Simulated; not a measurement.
# Run report: CH₉FOSi₂, nudged elastic band (part 2 of 2)

Continued. System: CH₉FOSi₂. Method: RKS B3LYP/def2-SVP. It belongs to a series of runs on one base structure; here: band between the two ends.

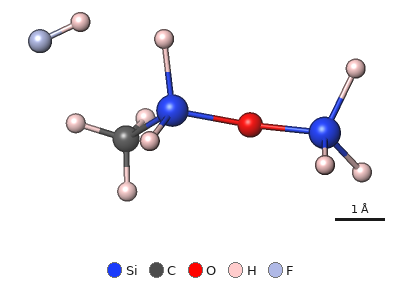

**Figure 1.** The starting structure (ball-and-stick view, seen at a tilt).

The last band as extended XYZ, continued
```
14
Properties=species:S:1:pos:R:3:forces:R:3 image=5 energy=-21697.51323
Si    0.1976    1.5666    0.4472   -0.0462   0.4246  -0.1003
C     0.8437   -1.3856    1.3389    0.0900  -0.3099   0.1395
O    -0.5893    0.4103   -0.4477    0.1756  -0.0031   0.0870
Si   -1.2003   -0.1006   -1.9253    0.0752   0.0005   0.1068
H     1.0227    2.2849   -0.5367   -0.1739   0.4627  -0.1962
H    -0.8597    2.1625    1.2818   -0.1352   0.3429  -0.1523
H     1.1875   -0.4150    1.6954   -0.0724  -0.3728  -0.0219
F     1.3543    1.3547    1.6041   -0.1809   0.1175  -0.3207
H    -0.2492   -1.4586    1.4241    0.0457  -0.1191   0.0592
H     1.1335   -1.5194    0.2870    0.0438  -0.1187   0.0742
H     1.3409   -2.1181    1.9762   -0.0096  -0.5011   0.0340
H    -0.3214    0.3550   -3.0430    0.0361   0.0162   0.0689
H    -2.5702    0.4487   -2.1587    0.0842   0.0509   0.1369
H    -1.2901   -1.5852   -1.9432    0.0674   0.0094   0.0848
14
Properties=species:S:1:pos:R:3:forces:R:3 image=6 energy=-21698.28985
Si    0.0859    2.0105    0.2781    0.0019   0.0082  -0.0015
C     0.9196   -1.7759    1.4323    0.0035  -0.0194   0.0049
O    -0.5333    0.7228   -0.5276   -0.0193   0.0320  -0.0081
Si   -1.1450   -0.0623   -1.8627    0.0101  -0.0012   0.0049
H     0.8215    2.8972   -0.6562   -0.0115   0.0297  -0.0028
H    -0.9884    2.7040    1.0257   -0.0084   0.0254  -0.0101
H     1.2777   -0.8030    1.7904    0.0037  -0.0208   0.0067
F     1.1618    1.4865    1.3773   -0.0006   0.0135  -0.0214
H    -0.1786   -1.7981    1.4815    0.0028  -0.0179   0.0029
H     1.2363   -1.9136    0.3883    0.0026  -0.0254   0.0071
H     1.3333   -2.5837    2.0518    0.0013  -0.0244   0.0027
H    -0.2540    0.1641   -3.0366    0.0025  -0.0036  -0.0001
H    -2.5030    0.4679   -2.1737   -0.0010  -0.0003   0.0028
H    -1.2337   -1.5161   -1.5685    0.0125   0.0041   0.0122
14
Properties=species:S:1:pos:R:3:forces:R:3 image=7 energy=-21698.33172
Si   -0.0148    2.2732    0.2133   -0.0040   0.0007  -0.0014
C     1.0098   -2.0096    1.3875    0.0005  -0.0030   0.0007
O    -0.8678    1.1488   -0.6167   -0.0087   0.0181  -0.0143
Si   -1.1799   -0.0093   -1.7705   -0.0018  -0.0125   0.0077
H     0.9358    2.9796   -0.6804    0.0006   0.0015  -0.0017
H    -0.9529    3.1880    0.9018   -0.0006   0.0035   0.0006
H     1.0439   -0.9166    1.4914   -0.0020  -0.0024  -0.0031
F     0.8702    1.5314    1.3600    0.0076  -0.0054   0.0070
H    -0.0305   -2.3556    1.4721    0.0013  -0.0057   0.0018
H     1.4112   -2.3018    0.4060    0.0020  -0.0054   0.0014
H     1.6141   -2.4754    2.1792    0.0027   0.0015   0.0021
H    -0.0166   -0.1441   -2.6938    0.0002   0.0086  -0.0007
H    -2.3821    0.4047   -2.5449    0.0031   0.0000  -0.0055
H    -1.4406   -1.3131   -1.1049   -0.0008   0.0005   0.0053
14
Properties=species:S:1:pos:R:3:forces:R:3 image=8 energy=-21698.33828
Si   -0.0419    2.2960    0.1348    0.0104   0.0223   0.0082
C     1.2262   -2.0644    1.4277    0.0017   0.0012   0.0007
O    -0.9734    1.4103   -0.8801   -0.0117  -0.0192  -0.0106
Si   -1.3743    0.0652   -1.7778   -0.0008   0.0080  -0.0017
H     1.2434    2.6568   -0.5110    0.0108  -0.0053  -0.0046
H    -0.8075    3.4786    0.5879   -0.0090   0.0008   0.0079
H     0.9349   -1.0083    1.5119   -0.0009   0.0020  -0.0022
F     0.3147    1.4071    1.4517   -0.0004  -0.0024  -0.0016
H     0.3303   -2.6863    1.2867    0.0003  -0.0014   0.0027
H     1.9008   -2.1971    0.5693    0.0008  -0.0006   0.0003
H     1.7437   -2.3753    2.3466   -0.0017  -0.0025   0.0003
H    -0.1621   -0.4807   -2.4528   -0.0019   0.0001   0.0008
H    -2.3719    0.4747   -2.8025    0.0010  -0.0026   0.0007
H    -1.9631   -0.9763   -0.8922    0.0013  -0.0004  -0.0009
```

This output came from the following input.

The input
```yaml
crystal:
  periodic: [false, false, false]
  atoms:
    - { symbol: Si, position_ang: [0.340077, 0.241968, 0.231515] }
    - { symbol: C, position_ang: [0.936725, -1.252484, 1.177264] }
    - { symbol: O, position_ang: [-0.731782, -0.208147, -0.953992] }
    - { symbol: Si, position_ang: [-1.594512, 0.064485, -2.343495] }
    - { symbol: H, position_ang: [1.46539, 1.006031, -0.376034] }
    - { symbol: H, position_ang: [-0.386165, 1.166989, 1.174578] }
    - { symbol: H, position_ang: [0.745231, 1.659825, 2.47319] }
    - { symbol: F, position_ang: [1.618283, 1.555388, 2.779973] }
    - { symbol: H, position_ang: [0.088393, -1.83927, 1.564484] }
    - { symbol: H, position_ang: [1.552688, -1.911015, 0.544725] }
    - { symbol: H, position_ang: [1.544408, -0.907579, 2.028741] }
    - { symbol: H, position_ang: [-0.774779, 0.833392, -3.32585] }
    - { symbol: H, position_ang: [-2.832871, 0.837811, -2.037462] }
    - { symbol: H, position_ang: [-1.971187, -1.247293, -2.937539] }
basis:
  gaussian: { orbitals: def2-SVP }
hamiltonian:
  xc: b3lyp
neb:
  order_check: false
  images: 7
  f_tol: 0.05
  max_iterations: 60
  final_atoms:
    - { symbol: Si, position_ang: [-0.04192233, 2.29603944, 0.13481677] }
    - { symbol: C, position_ang: [1.22617701, -2.06437995, 1.42765855] }
    - { symbol: O, position_ang: [-0.97341722, 1.41029869, -0.88010301] }
    - { symbol: Si, position_ang: [-1.37427459, 0.06515919, -1.77775577] }
    - { symbol: H, position_ang: [1.24337794, 2.6567606, -0.51099919] }
    - { symbol: H, position_ang: [-0.80746685, 3.47860783, 0.58790873] }
    - { symbol: H, position_ang: [0.93488027, -1.00831106, 1.51191532] }
    - { symbol: F, position_ang: [0.31472064, 1.40706079, 1.45174396] }
    - { symbol: H, position_ang: [0.33030955, -2.68630045, 1.28665383] }
    - { symbol: H, position_ang: [1.90079958, -2.19714745, 0.56925303] }
    - { symbol: H, position_ang: [1.74374541, -2.37530042, 2.34659834] }
    - { symbol: H, position_ang: [-0.16206543, -0.48072638, -2.45284798] }
    - { symbol: H, position_ang: [-2.37191194, 0.47466828, -2.80254453] }
    - { symbol: H, position_ang: [-1.96305304, -0.97632812, -0.89220004] }
  initial_path:
    images:
      - { positions_ang: [[0.340077, 0.241968, 0.231515], [0.936725, -1.252484, 1.177264], [-0.731782, -0.208147, -0.953992], [-1.594512, 0.064485, -2.343495], [1.46539, 1.006031, -0.376034], [-0.386165, 1.166989, 1.174578], [0.745231, 1.659825, 2.47319], [1.618283, 1.555388, 2.779973], [0.088393, -1.83927, 1.564484], [1.552688, -1.911015, 0.544725], [1.544408, -0.907579, 2.028741], [-0.774779, 0.833392, -3.32585], [-2.832871, 0.837811, -2.037462], [-1.971187, -1.247293, -2.937539]] }
      - { positions_ang: [[0.30518975, 0.43891017, 0.31294611], [0.90471258, -1.18963671, 1.1434056], [-0.73020434, -0.00576653, -0.89625324], [-1.5293256, 0.02379147, -2.26887053], [1.41750915, 1.19182824, -0.30608458], [-0.4979582, 1.24936865, 1.24496633], [0.87032467, 1.2643734, 2.30713053], [1.55657172, 1.47155281, 2.6280744], [0.02206775, -1.73986938, 1.45753445], [1.47112381, -1.75149422, 0.42849951], [1.51706229, -1.05490341, 1.97013361], [-0.6643277, 0.62370605, -3.27189974], [-2.76299007, 0.78852775, -2.11762962], [-1.8798568, -1.31028729, -2.63185483]] }
      - { positions_ang: [[0.2703025, 0.63585234, 0.39437723], [0.87270017, -1.12678942, 1.10954721], [-0.72862668, 0.19661394, -0.83851448], [-1.4641392, -0.01690205, -2.19424605], [1.3696283, 1.37762548, -0.23613516], [-0.60975141, 1.3317483, 1.31535467], [0.99541834, 0.86892179, 2.14107105], [1.49486044, 1.38771761, 2.47617579], [-0.0442575, -1.64046877, 1.35058489], [1.38955962, -1.59197344, 0.31227402], [1.48971657, -1.20222782, 1.91152622], [-0.55387639, 0.41402011, -3.21794949], [-2.69310915, 0.73924449, -2.19779723], [-1.78852661, -1.37328158, -2.32617067]] }
      - { positions_ang: [[0.23541525, 0.83279451, 0.47580834], [0.84068775, -1.06394212, 1.07568881], [-0.72704902, 0.39899441, -0.78077572], [-1.3989528, -0.05759558, -2.11962158], [1.32174745, 1.56342273, -0.16618574], [-0.72154461, 1.41412795, 1.385743], [1.120512, 0.47347019, 1.97501158], [1.43314916, 1.30388242, 2.32427719], [-0.11058274, -1.54106815, 1.24363534], [1.30799542, -1.43245265, 0.19604853], [1.46237086, -1.34955222, 1.85291883], [-0.44342509, 0.20433416, -3.16399923], [-2.62322822, 0.68996124, -2.27796485], [-1.69719641, -1.43627587, -2.0204865]] }
      - { positions_ang: [[0.20052799, 1.02973668, 0.55723946], [0.80867534, -1.00109483, 1.04183041], [-0.72547136, 0.60137488, -0.72303696], [-1.3337664, -0.0982891, -2.04499711], [1.27386659, 1.74921997, -0.09623632], [-0.83333782, 1.4965076, 1.45613133], [1.24560567, 0.07801859, 1.8089521], [1.37143788, 1.22004723, 2.17237859], [-0.17690799, -1.44166754, 1.13668578], [1.22643123, -1.27293187, 0.07982305], [1.43502515, -1.49687663, 1.79431144], [-0.33297379, -0.00535178, -3.11004898], [-2.55334729, 0.64067799, -2.35813246], [-1.60586621, -1.49927016, -1.71480233]] }
      - { positions_ang: [[0.13991541, 1.34631237, 0.45163378], [0.91305075, -1.26691611, 1.13828745], [-0.78745782, 0.80360583, -0.76230347], [-1.34389345, -0.05742703, -1.97818677], [1.26624443, 1.97610513, -0.19992704], [-0.82687008, 1.99203266, 1.23907568], [1.16792432, -0.19356383, 1.73469291], [1.10725857, 1.26680062, 1.99221993], [-0.05010361, -1.75282576, 1.17417779], [1.39502332, -1.50398577, 0.20218054], [1.51220521, -1.71648258, 1.93238317], [-0.2902467, -0.12419543, -2.94574873], [-2.50798845, 0.59917556, -2.46923548], [-1.69516292, -1.36853465, -1.50915176]] }
      - { positions_ang: [[0.07930283, 1.66288806, 0.34602811], [1.01742617, -1.53273739, 1.23474448], [-0.84944429, 1.00583678, -0.80156999], [-1.3540205, -0.01656496, -1.91137644], [1.25862227, 2.20299029, -0.30361775], [-0.82040234, 2.48755771, 1.02202003], [1.09024297, -0.46514624, 1.66043371], [0.84307926, 1.31355401, 1.81206127], [0.07670078, -2.06398399, 1.2116698], [1.56361541, -1.73503966, 0.32453804], [1.58938528, -1.93608852, 2.07045489], [-0.24751961, -0.24303908, -2.78144848], [-2.46262961, 0.55767313, -2.5803385], [-1.78445962, -1.23779914, -1.30350119]] }
      - { positions_ang: [[0.01869025, 1.97946375, 0.24042244], [1.12180159, -1.79855867, 1.33120151], [-0.91143076, 1.20806774, -0.8408365], [-1.36414754, 0.02429711, -1.8445661], [1.25100011, 2.42987545, -0.40730847], [-0.81393459, 2.98308277, 0.80496438], [1.01256162, -0.73672865, 1.58617452], [0.57889995, 1.3603074, 1.63190262], [0.20350516, -2.37514222, 1.24916182], [1.73220749, -1.96609356, 0.44689554], [1.66656535, -2.15569447, 2.20852662], [-0.20479252, -0.36188273, -2.61714823], [-2.41727078, 0.51617071, -2.69144151], [-1.87375633, -1.10706363, -1.09785061]] }
      - { positions_ang: [[-0.04192233, 2.29603944, 0.13481677], [1.22617701, -2.06437995, 1.42765855], [-0.97341722, 1.41029869, -0.88010301], [-1.37427459, 0.06515919, -1.77775577], [1.24337794, 2.6567606, -0.51099919], [-0.80746685, 3.47860783, 0.58790873], [0.93488027, -1.00831106, 1.51191532], [0.31472064, 1.40706079, 1.45174396], [0.33030955, -2.68630045, 1.28665383], [1.90079958, -2.19714745, 0.56925303], [1.74374541, -2.37530042, 2.34659834], [-0.16206543, -0.48072638, -2.45284798], [-2.37191194, 0.47466828, -2.80254453], [-1.96305304, -0.97632812, -0.89220004]] }
```

Command:
```bash
dft run input.yaml --threads 4 --pin off --max-ram 5120MiB --backend cpu --events-out ev --progress --plain --runs-dir out
```

Summary

| quantity | value |
| --- | --- |
| outcome | converged |
| highest image above the start | 1.508 eV |
| highest image above the end | 3.071 eV |
| hardware | 4 threads of Arm Neoverse N1, 16 GiB of memory available, shared host |
| wall time | 10 min (CPU time 39 min) |
| peak memory | 0.33 GiB |

Notes

Whether the highest image is a saddle point, and of what order, was not checked.
